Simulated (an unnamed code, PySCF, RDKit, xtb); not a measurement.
**GeSbH2O: from the formula to a structure**

Given the formula GeSbH2O (odd number of electrons) and nothing else, which arrangement of the atoms is the most stable in the gas at 298.15 K, and what are its properties?

Plan: many cheap relaxations first (GFN2-xTB), then density-functional screening, relaxation at B3LYP-D3(BJ)/def2-SVP, vibrations and a final energy. The numbers are computed, not measured.

6 further runs of the same task are left out: 6 set aside as unsound or not needed.

## 1. Possible bonding patterns

All bonding patterns within simple valence rules are listed by program: one Lewis structure each, at most two rings and one unusual centre or charged pair. O–O, O–halogen and N–halogen bonds and N–N–N chains are not drawn. That gives 15 candidates.

c008 [O]=[GeH][SbH]; c021 [O]1[Ge][SbH2]1; c042 [OH][Sb]=[GeH]; c071 [GeH][O][SbH]; c308 [OH][GeH]=[Sb]; c381 [OH+]1[GeH-][Sb]1; c457 [GeH2][O+]=[Sb-]; c521 [O]1[GeH][SbH]1; c522 [OH][SbH]#[Ge]; c609 [OH2+][Ge-]=[Sb]; c685 [O]=[Ge][SbH2]; c708 [O]1[GeH2][Sb]1; c896 [O]=[Sb][GeH2]; c928 [O]=[SbH]=[GeH]; c996 [OH][Ge]=[SbH].

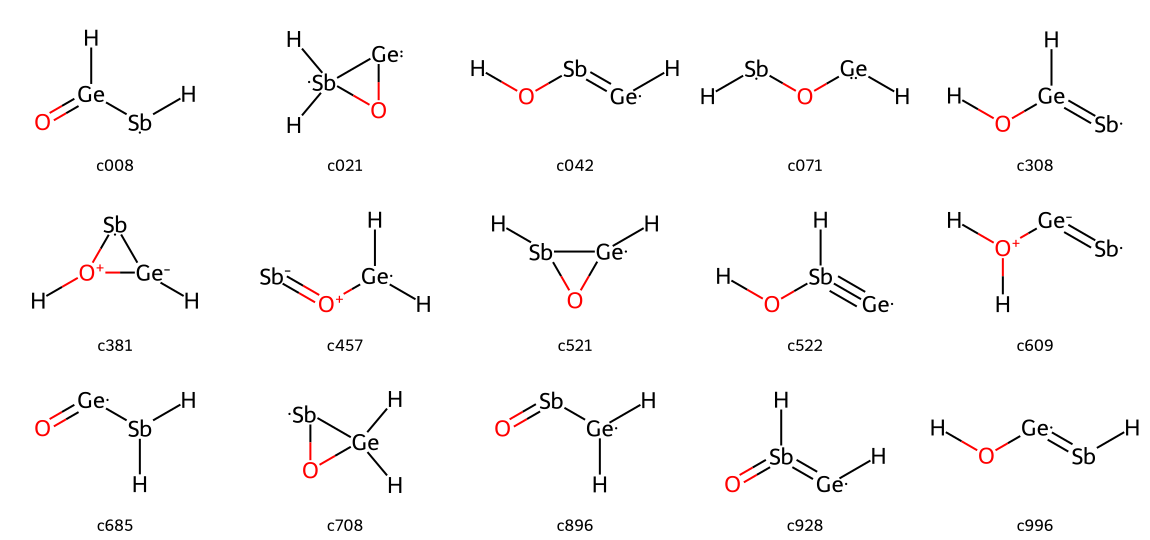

Structural formulas of the candidates.

Candidates are built by distance geometry, with a force field where one applies, in up to four conformers (letters a to d). 10 starts with atoms placed at random are added, to find patterns that the rules miss.

## 2. Cheap relaxation of all starts

All 43 starts are relaxed the same way. One of them, c522b (enumerated, embedded by distance geometry and UFF), in full:

start.xyz reads:

```xyz
5
c522b
Ge     0.693517     2.880507     1.409249
O     -1.225074     4.494554    -0.444526
Sb     0.249003     3.171747    -1.109512
H     -2.016124     4.118112    -0.402325
H     -0.482058     1.284427    -0.878459
```

On the command line:

```
$ xtb start.xyz --gfn 2 --opt --uhf 1
```

Standard output, cut to the lines that bear on the results:

```text
* xtb version 6.7.1
[...]
          :  # basis functions                  26          :
[...]
          :  # electrons                        17          :
[...]
          :  Hamiltonian                  GFN2-xTB          :
[...]
          :  net charge                          0          :
          :  unpaired electrons                  1          :
[...]
   *** convergence criteria satisfied after 20 iterations ***
[...]
   *** GEOMETRY OPTIMIZATION CONVERGED AFTER 37 ITERATIONS ***
[...]
   *** convergence criteria satisfied after 3 iterations ***
[...]
         ::                     SUMMARY                     ::
         :::::::::::::::::::::::::::::::::::::::::::::::::::::
         :: total energy              -9.252484382376 Eh    ::
         :: gradient norm              0.000351865229 Eh/a0 ::
         :: HOMO-LUMO gap              1.506258924776 eV    ::
         ::.................................................::
         :: SCC energy                -9.276960778485 Eh    ::
         :: -> isotropic ES            0.019779316740 Eh    ::
         :: -> anisotropic ES         -0.000319423318 Eh    ::
         :: -> anisotropic XC         -0.000501890294 Eh    ::
         :: -> dispersion             -0.003246035127 Eh    ::
         :: repulsion energy           0.024476396108 Eh    ::
         :: add. restraining           0.000000000000 Eh    ::
         :: total charge               0.000000000000 e     ::
         :::::::::::::::::::::::::::::::::::::::::::::::::::::
[...]
         9        1.0000           -0.2879689              -7.8360 (HOMO)
        10                         -0.2326149              -6.3298 (LUMO)
[...]
          | TOTAL ENERGY               -9.252484382376 Eh   |
          | GRADIENT NORM               0.000351865229 Eh/α |
          | HOMO-LUMO GAP               1.506258924776 eV   |
           -------------------------------------------------
[...]
```

## 3. The minima found

43 of the 43 relaxations converged; 23 ended on a minimum already found. 20 distinct structures remain:

```csv
label,start,SMILES after,spin,energy (kcal/mol),note
c928c,drawn,[GeH][O][SbH],doublet,0.0,bonds changed
c071b,drawn and random,[GeH][O][SbH],doublet,0.1,
c521b,drawn,[GeH][O][SbH],doublet,0.2,bonds changed
c021a,drawn,[GeH][O][SbH],doublet,0.3,bonds changed
c036,random,[GeH][O][SbH],doublet,0.5,
c203,random,[OH][Ge][SbH] ‡,doublet,1.4,
c996b,drawn,[OH][Ge][SbH] ‡,doublet,2.6,
c522b,drawn,[OH][Ge][SbH] ‡,doublet,4.3,bonds changed
c685a,drawn and random,[O]=[Ge][SbH2],doublet,4.6,
c370,random and drawn,[OH]1[GeH][Sb]1 ‡,doublet,6.7,
c381b,drawn and random,[OH]1[GeH][Sb]1 ‡,doublet,7.8,
c308b,drawn,[OH][GeH][Sb] ‡,doublet,12.7,
c042b,drawn,[OH][Sb][GeH] ‡,doublet,15.4,
c008a,drawn,[O]=[GeH][SbH],doublet,19.8,
c708a,drawn and random,[O]1[GeH2][Sb]1,doublet,19.8,
c961,random,[OH][GeH].[Sb] ‡,doublet,20.6,fell apart
c008b,drawn,[O]=[GeH][SbH],doublet,21.2,
c896b,drawn,[O]=[Sb][GeH2],doublet,25.3,
c609b,drawn,O.[Ge][Sb],doublet,37.4,fell apart
c609c,drawn,O.[Ge][Sb],doublet,37.8,fell apart
```

‡ marks the bonded skeleton alone, with all bonds drawn single: no Lewis structure was assigned that passes a check against the bond lengths.

GFN2-xTB has no spin polarisation, so it can't rank spin states and is rough for open shells.

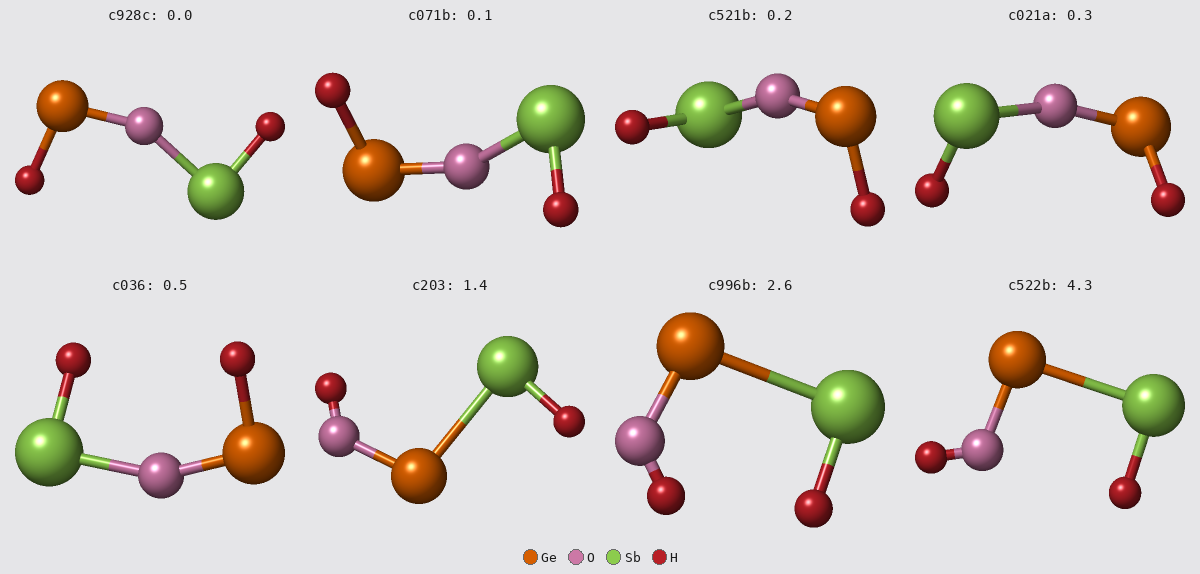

The 8 lowest minima that did not fall apart, with their GFN2-xTB energies in kcal/mol.

## 4. Second filter: single points

A choice of the minima (the low ones first, few conformers of a pattern, up to a cap) and the lowest that fell apart get a single point at r2SCAN-D4/def2-SVP on the tight-binding geometry, and one at HF/STO-3G for comparison. Within 25 kcal/mol but not screened, among others: c521b, c021a, c036, c522b. The first, c928c:

input.yaml reads:

```yaml
basis:
  gaussian: {orbitals: def2-SVP}
crystal:
  periodic: [false, false, false]
  atoms:
    - {symbol: Ge, position_ang: [0.344109, 1.634263, -0.498581]}
    - {symbol: O, position_ang: [-0.397462, 3.118864, -0.044302]}
    - {symbol: Sb, position_ang: [-1.580860, 4.679144, -0.468503]}
    - {symbol: H, position_ang: [-1.498690, 5.097122, 1.214178]}
    - {symbol: H, position_ang: [-0.295797, 1.458275, -2.088222]}
magnetization: {spin_polarized: true, initial_magnetization: 1}
hamiltonian: {xc: {name: r2SCAN}, dispersion: d4}
scf: {lower_state_search: off}
output: {orbitals: {seedname: orbitals}}
```

On the command line:

```
$ dft run input.yaml --threads 1 --pin off --max-ram 2610MiB --events-out events.jsonl --progress --plain --runs-dir runs
```

Standard output, cut to the lines that bear on the results:

```text
Warning: RAYON_NUM_THREADS=1 ignored (pool sized by the plan → 1); use --threads N
Functional definition: r2SCAN
  name "r2SCAN"
[...]
926 factors; their error is unknown
[...]
mean field -65126.95782668 eV, -2393.3715554930 hartree, gradient 3.0e-6 eV, S^2 0.755149; 0 other end points of the search recorded, 0 dependent functions left out
reference -65126.95783827 eV, -2393.3715559188 hartree; 33, 32 occupied and 49, 50 virtual orbitals, 926 factors
Total energy: -65126.98543819 eV, -2393.3725701972 hartree
Checks for a lower state left out: stability, starts, cluster_reference, orbital_swaps, neighbouring_geometries, increment
```

Wall time 1.9 s (1 thread of AMD EPYC 9R45 (Zen 5), shared host).

Relative energies in kcal/mol, each column from its lowest structure that stays in one piece:

```csv
label,SMILES,spin,GFN2-xTB,HF/STO-3G,r2SCAN-D4/def2-SVP
c996b,[OH][Ge][SbH] ‡,doublet,2.6,1.2,0.0
c203,[OH][Ge][SbH] ‡,doublet,1.4,1.5,0.0
c308b,[OH][GeH][Sb] ‡,doublet,12.7,11.6,9.2
c370,[OH]1[GeH][Sb]1 ‡,doublet,6.7,19.9,12.0
c381b,[OH]1[GeH][Sb]1 ‡,doublet,7.8,18.1,12.3
c042b,[OH][Sb][GeH] ‡,doublet,15.4,22.6,19.0
c708a,[O]1[GeH2][Sb]1,doublet,19.8,10.0,20.1
c928c,[GeH][O][SbH],doublet,0.0,22.9,20.6
c071b,[GeH][O][SbH],doublet,0.1,23.3,20.7
c685a,[O]=[Ge][SbH2],doublet,4.6,5.5,21.7
c008a,[O]=[GeH][SbH],doublet,19.8,0.0,26.9
c008b,[O]=[GeH][SbH],doublet,21.2,7.6,29.0
c961,[OH][GeH].[Sb] ‡,doublet,20.6,60.9,43.4
```

‡ marks the bonded skeleton alone, with all bonds drawn single: no Lewis structure was assigned that passes a check against the bond lengths.

Measured from c996b, GFN2-xTB misplaces c071b by 23 kcal/mol against r2SCAN-D4/def2-SVP, so minima dropped on its energies alone could hide the lowest isomer.

## 5. Patterns that tight binding lost

Some ordinary bonding patterns rearranged or fell apart under GFN2-xTB. Their starts are relaxed at r2SCAN-D4/def2-SVP instead (label ending in r). The first, c521ar:

input.yaml reads:

```yaml
crystal:
  periodic: [false, false, false]
  atoms:
    - {symbol: Ge, position_ang: [-0.606171, 4.150515, 0.364221]}
    - {symbol: O, position_ang: [-0.504201, 2.364110, 0.502754]}
    - {symbol: Sb, position_ang: [-0.895511, 2.376136, -1.495618]}
    - {symbol: H, position_ang: [-2.001921, 4.637478, 0.885846]}
    - {symbol: H, position_ang: [0.814918, 2.425923, -1.861372]}
basis:
  gaussian: {orbitals: def2-SVP}
magnetization: {spin_polarized: true, initial_magnetization: 1}
hamiltonian: {xc: {name: r2SCAN}, dispersion: d4}
relax: {f_tol: 0.01}
output: {orbitals: {seedname: orbitals}}
```

On the command line:

```
$ dft run input.yaml --threads 1 --pin off --max-ram 2610MiB --events-out events.jsonl --progress --plain --runs-dir runs
```

Standard output, cut to the lines that bear on the results:

```text
Warning: RAYON_NUM_THREADS=1 ignored (pool sized by the plan → 1); use --threads N
[...]
[... 2 set-up lines as earlier in the session ...]
[...]
926 factors; their error is unknown
[...]
mean field -65126.73484404 eV, -2393.3633610321 hartree, gradient 3.9e-5 eV, S^2 0.761824; 3 other end points of the search recorded, 0 dependent functions left out
[...]
reference -65126.73485486 eV, -2393.3633614296 hartree; 33, 32 occupied and 49, 50 virtual orbitals, 926 factors
[...]
Atom 0 at    -0.664925     4.192475     0.233606 Å, force     0.001852     0.008495    -0.002996 eV/Å
Atom 1 at    -0.650503     2.401992     0.519014 Å, force     0.000075    -0.008444    -0.000112 eV/Å
Atom 2 at    -0.817523     2.246688    -1.551119 Å, force    -0.001024     0.000518     0.001613 eV/Å
Atom 3 at    -1.929708     4.653251     1.070851 Å, force    -0.002116     0.000052     0.001618 eV/Å
Atom 4 at     0.869774     2.459756    -1.876521 Å, force     0.001212    -0.000621    -0.000122 eV/Å
Dipole moment:    -0.046317     0.125297    -0.350784 e Å
```

Wall time 29 s (1 thread of AMD EPYC 9R45 (Zen 5), shared host).

Energies at r2SCAN-D4/def2-SVP after that relaxation, from the lowest structure of the screen (which was not relaxed at this level):

```csv
label,SMILES,spin,energy (kcal/mol)
c521ar,[O]1[GeH][SbH]1,doublet,22.2
c522ar,[OH][Sb]1[H][Ge]1 ‡,doublet,22.3
c928ar,[O][SbH][GeH] ‡,doublet,59.6
```

‡ marks the bonded skeleton alone, with all bonds drawn single: no Lewis structure was assigned that passes a check against the bond lengths.

## 6. Relaxing the best candidates

6 candidates are relaxed at B3LYP-D3(BJ)/def2-SVP (chosen among the lowest in one piece). The first, c996b:

input.yaml reads:

```yaml
basis:
  gaussian:
    orbitals: def2-SVP
crystal:
  periodic: [false, false, false]
  atoms:
    - {symbol: Ge, position_ang: [-1.564167, 3.892384, -1.404137]}
    - {symbol: O, position_ang: [-1.011037, 4.498741, 0.159273]}
    - {symbol: Sb, position_ang: [-0.422349, 1.442450, -1.387059]}
    - {symbol: H, position_ang: [-0.466147, 4.016521, 0.779279]}
    - {symbol: H, position_ang: [0.245377, 1.787996, 0.189979]}
magnetization:
  spin_polarized: true
  initial_magnetization: 1
hamiltonian:
  xc: {name: B3LYP}
  dispersion: d3bj
relax:
  f_tol: 0.003
```

On the command line:

```
$ dft run input.yaml --threads 1 --pin off --max-ram 2610MiB --events-out events.jsonl --progress --plain --runs-dir runs
```

Standard output, cut to the lines that bear on the results:

```text
Warning: RAYON_NUM_THREADS=1 ignored (pool sized by the plan → 1); use --threads N
[...]
Functional definition: B3LYP
  name "B3LYP"
[...]
956 factors; integrals over basis functions are off by at most 3.0e-4 eV
[...]
mean field -65129.97998576 eV, -2393.4826177906 hartree, gradient 9.0e-7 eV, S^2 0.752617; 3 other end points of the search recorded, 0 dependent functions left out
[...]
Atom 0 at    -1.584643     3.943448    -1.405293 Å, force    -0.000024    -0.000321    -0.000250 eV/Å
Atom 1 at    -1.016506     4.539802     0.190416 Å, force     0.000176    -0.000356     0.000667 eV/Å
Atom 2 at    -0.405302     1.429838    -1.354456 Å, force     0.000267     0.000283     0.000363 eV/Å
Atom 3 at    -0.466893     3.923532     0.697171 Å, force     0.000020     0.000676    -0.000351 eV/Å
Atom 4 at     0.255022     1.801472     0.209497 Å, force    -0.000439    -0.000282    -0.000429 eV/Å
Dipole moment:     0.016787    -0.097172    -0.052061 e Å
```

Wall time 28 s (1 thread of AMD EPYC 9R45 (Zen 5), shared host).

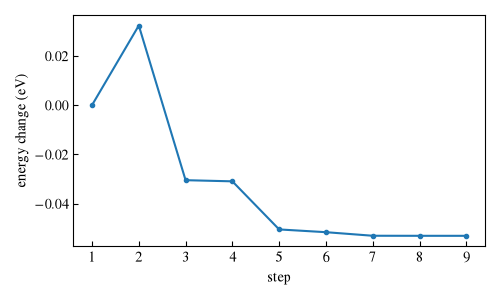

Energy along the run, all evaluated steps.

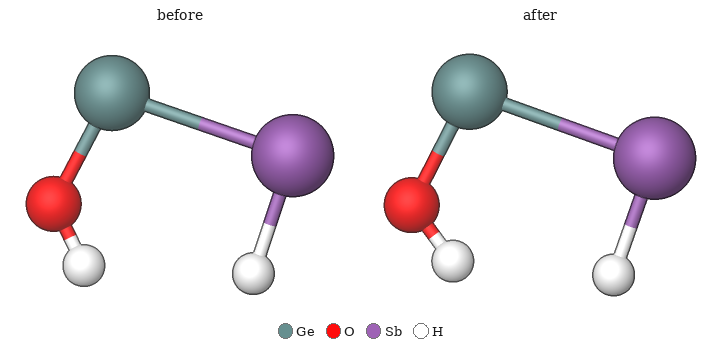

Before and after, at one scale.

After the run. Bond lengths: Ge1–O2 1.796 Å, Ge1–Sb3 2.777 Å, O2–H4 0.969 Å, Sb3–H5 1.738 Å. Angles: O2–Ge1–Sb3 98.6°, Ge1–O2–H4 115.7°, Ge1–Sb3–H5 89.1°.

## 7. The relaxed candidates

```csv
label,spin,r2SCAN-D4/def2-SVP (kcal/mol),"B3LYP-D3(BJ)/def2-SVP, relaxed (kcal/mol)",time,note
c996b,doublet,0.0,0.0,28 s,
c203,doublet,0.0,0.1,38 s,
c308b,doublet,9.2,3.9,25 s,
c370,doublet,12.0,11.6,21 s,
c381b,doublet,12.3,11.6,21 s,same minimum as c370
c042b,doublet,19.0,19.5,23 s,
```

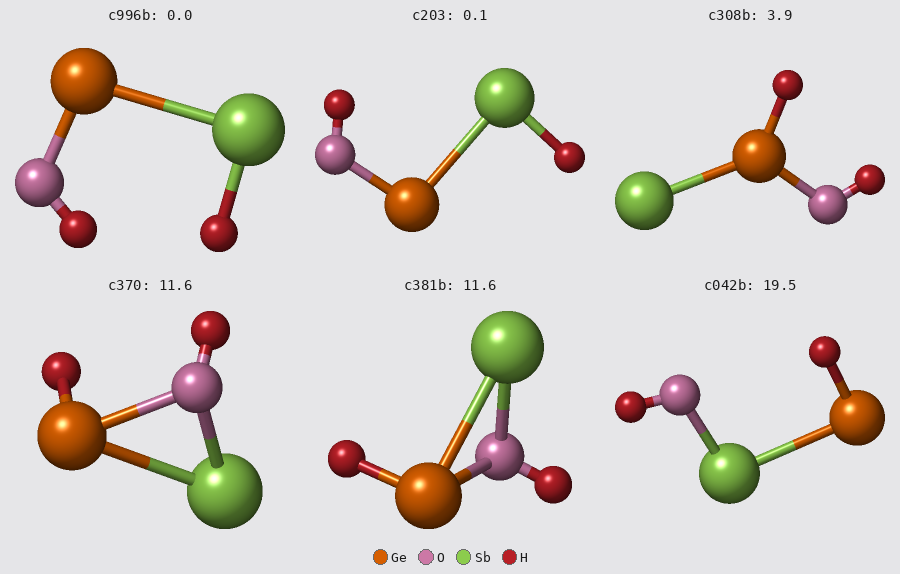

The relaxed structures, with energies at B3LYP-D3(BJ)/def2-SVP in kcal/mol.

## 8. Vibrations and thermal terms

The lowest few in one piece go on as finalists (c370, c042b drop out). Harmonic vibrations at B3LYP-D3(BJ)/def2-SVP test each finalist and give the zero-point energy and the thermal terms. The first, c996b:

input.yaml reads:

```yaml
crystal:
  periodic: [false, false, false]
  atoms:
    - {symbol: Ge, position_ang: [-1.584643, 3.943448, -1.405293]}
    - {symbol: O, position_ang: [-1.016506, 4.539802, 0.190416]}
    - {symbol: Sb, position_ang: [-0.405302, 1.429838, -1.354456]}
    - {symbol: H, position_ang: [-0.466893, 3.923532, 0.697171]}
    - {symbol: H, position_ang: [0.255022, 1.801472, 0.209497]}
basis:
  gaussian:
    orbitals: def2-SVP
magnetization:
  spin_polarized: true
  initial_magnetization: 1
phonons: {}
scf:
  lower_state_search: "off"
hamiltonian:
  xc: {name: B3LYP}
  dispersion: d3bj
```

On the command line:

```
$ dft run input.yaml --threads 1 --pin off --max-ram 2610MiB --events-out events.jsonl --progress --plain --runs-dir runs
```

Standard output, cut to the lines that bear on the results:

```text
Warning: RAYON_NUM_THREADS=1 ignored (pool sized by the plan → 1); use --threads N
[... 2 set-up lines as earlier in the session ...]
[...]
955 factors; integrals over basis functions are off by at most 3.0e-4 eV
[...]
mean field -65130.03294438 eV, -2393.4845639839 hartree, gradient 4.3e-6 eV, S^2 0.752838; 0 other end points of the search recorded, 0 dependent functions left out
[...]
Atom 3 at    -0.466893     3.923532     0.697171 Å, force    -0.000010     0.000700    -0.000386 eV/Å
Atom 4 at     0.255022     1.801472     0.209497 Å, force    -0.000433    -0.000294    -0.000426 eV/Å
Dipole moment:     0.016787    -0.097170    -0.052059 e Å
Vibrations: 123.92 151.65 189.63 483.25 502.77 677.05 816.38 1853.54 3794.41 cm⁻¹, zero-point energy 0.532674 eV
Checks for a lower state left out: stability, starts, cluster_reference, orbital_swaps, neighbouring_geometries, increment
```

Wall time 53 s (1 thread of AMD EPYC 9R45 (Zen 5), shared host).

## 9. Zero-point energy and free-energy terms

At 298.15 K and 1 atm, ideal gas, rigid rotor and harmonic oscillator:

```csv
label,SMILES,spin,point group,lowest mode (cm⁻¹),zero-point (kcal/mol),G − E (kcal/mol)
c996b,[OH][Ge][SbH] ‡,doublet,Cs,124,12.3,-7.8
c203,[OH][Ge][SbH] ‡,doublet,Cs,96,12.2,-8.1
c308b,[OH][GeH]=[Sb],doublet,Cs,128,13.1,-6.5
```

‡ marks the bonded skeleton alone, with all bonds drawn single: no Lewis structure was assigned that passes a check against the bond lengths.

## 10. Last filter: a higher level

Each finalist gets a single point at CCSD(T)/def2-SVP.

c996b, CCSD(T)/def2-SVP:

input.yaml, as its differences from that of step 8:

```diff
@@ -1 +1,4 @@
+basis:
+  gaussian:
+    orbitals: def2-SVP
 crystal:
@@ -8,5 +11,2 @@
     - {symbol: H, position_ang: [0.255022, 1.801472, 0.209497]}
-basis:
-  gaussian:
-    orbitals: def2-SVP
 magnetization:
@@ -14,7 +14,6 @@
   initial_magnetization: 1
-phonons: {}
 scf:
-  lower_state_search: "off"
-hamiltonian:
-  xc: {name: B3LYP}
-  dispersion: d3bj
+  omitted_lower_state_checks: [cluster_reference]
+correlation:
+  method: ccsd_t
+  frozen_orbitals: {O: 1, Ge: 9, H: 0, Sb: 4}
```

On the command line:

```
$ dft run input.yaml --threads 1 --pin off --max-ram 2610MiB --events-out events.jsonl --progress --plain --runs-dir runs
```

Standard output, cut to the lines that bear on the results:

```text
Warning: RAYON_NUM_THREADS=1 ignored (pool sized by the plan → 1); use --threads N
Functional definition: HF
  name "HF"
[...]
880 factors; integrals over basis functions are off by at most 5.1e-4 eV
[...]
mean field -65044.17619365 eV, -2390.3293865905 hartree, gradient 2.9e-6 eV, S^2 0.770605; 7 other end points of the search recorded, 0 dependent functions left out
14 core orbitals not correlated: weight in the atoms' cores, before any rotation towards them, 1.000 or more for the frozen orbitals, at most 0.000 for the correlated occupied ones
reference -65044.17619365 eV, -2390.3293865905 hartree; 19, 18 occupied and 49, 50 virtual orbitals, 880 factors
second order -13.53554133 eV of doubles, -0.00000000 eV of singles
cycle   1  -13.50893276 eV  change    2.7e-2 eV  update   1.2e-1
[...]
cycle  11  -14.10396284 eV  change   -2.2e-5 eV  update   3.1e-5
perturbative correction -0.44535852 eV, -0.0163666239 hartree
Total energy: -65058.72551502 eV, -2390.8640642888 hartree
Checks for a lower state left out: cluster_reference
```

Run time: 16 s. Hardware: 1 thread of AMD EPYC 9R45 (Zen 5), shared host.

## 11. c996b at MP2/def2-TZVPP

input.yaml reads:

```yaml
crystal:
  periodic: [false, false, false]
  atoms:
    - {symbol: Ge, position_ang: [-1.584643, 3.943448, -1.405293]}
    - {symbol: O, position_ang: [-1.016506, 4.539802, 0.190416]}
    - {symbol: Sb, position_ang: [-0.405302, 1.429838, -1.354456]}
    - {symbol: H, position_ang: [-0.466893, 3.923532, 0.697171]}
    - {symbol: H, position_ang: [0.255022, 1.801472, 0.209497]}
basis:
  gaussian: {orbitals: def2-TZVPP}
magnetization: {spin_polarized: true, initial_magnetization: 1}
correlation: {method: mp2, frozen_orbitals: {O: 1, Ge: 9, H: 0, Sb: 4}}
```

On the command line:

```
$ dft run input.yaml --threads 1 --pin off --max-ram 2610MiB --events-out events.jsonl --progress --plain --runs-dir runs
```

Standard output, cut to the lines that bear on the results:

```text
Warning: RAYON_NUM_THREADS=1 ignored (pool sized by the plan → 1); use --threads N
[... 2 set-up lines as earlier in the session ...]
[...]
1142 factors; integrals over basis functions are off by at most 1.5e-3 eV
[...]
mean field -65054.33202750 eV, -2390.7026066007 hartree, gradient 2.2e-6 eV, S^2 0.772688; 8 other end points of the search recorded, 0 dependent functions left out
14 core orbitals not correlated: weight in the atoms' cores, before any rotation towards them, 1.000 or more for the frozen orbitals, at most 0.000 for the correlated occupied ones
reference -65054.33202750 eV, -2390.7026066007 hartree; 19, 18 occupied and 124, 125 virtual orbitals, 1142 factors
second order -21.74936287 eV of doubles, -0.00000000 eV of singles
Total energy: -65076.08139038 eV, -2391.5018809441 hartree
```

Wall time 14 s (1 thread of AMD EPYC 9R45 (Zen 5), shared host).

[end of part 1 of 2]
